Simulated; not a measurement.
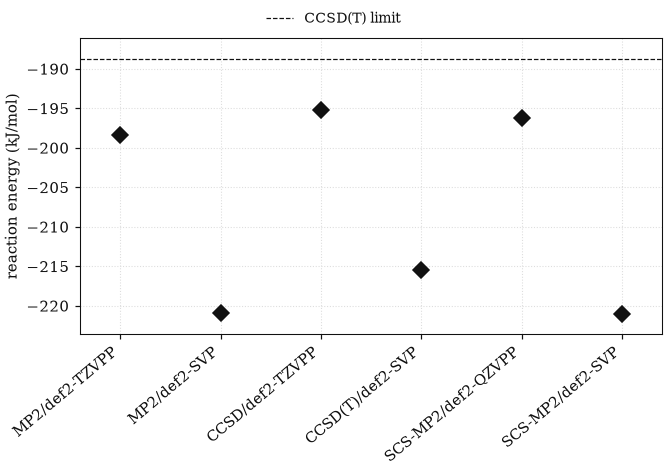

Electronic reaction energy of BSi₂H₆F (FB[SiH2][SiH3]) + GeNH₅O ([NH2][GeH2][OH]) → BGeNH₅OF ([NH2][GeH2][O]BF) + Si₂H₆ ([SiH3][SiH3]) (SMILES in brackets) at several levels (functionals in def2-TZVPP unless a basis is named), isolated molecules at PBE0-D4 triple-zeta geometries, minima by their frequencies, no zero-point or thermal terms. The line is frozen-core CCSD(T) at the basis limit (MP2 extrapolated from triple and quadruple zeta, plus CCSD(T) less MP2 in a smaller set). The distance of MP2/def2-TZVPP, MP2/def2-SVP, CCSD/def2-TZVPP, CCSD(T)/def2-SVP, SCS-MP2/def2-QZVPP and SCS-MP2/def2-SVP to the limit includes basis error. The limit lies 5.0 kJ/mol from CCSD(T)/def2-TZVPP, so the line itself is uncertain by a part of that.

What range do the values span, the line included?

From −221.0 kJ/mol (SCS-MP2/def2-SVP) to −188.7 kJ/mol (CCSD(T) limit).

Give the values.

```
             level  kJ/mol  less CCSD(T) limit
    MP2/def2-TZVPP  −198.3                −9.6
      MP2/def2-SVP  −221.0               −32.2
   CCSD/def2-TZVPP  −195.3                −6.5
  CCSD(T)/def2-SVP  −215.5               −26.8
SCS-MP2/def2-QZVPP  −196.3                −7.5
  SCS-MP2/def2-SVP  −221.0               −32.3
     CCSD(T) limit  −188.7                 0.0
```

Known limits of this run: no scalar relativity up to krypton; outer-core shells are correlated without core-valence functions, which makes the correlated values less sure; one conformer of each flexible molecule.
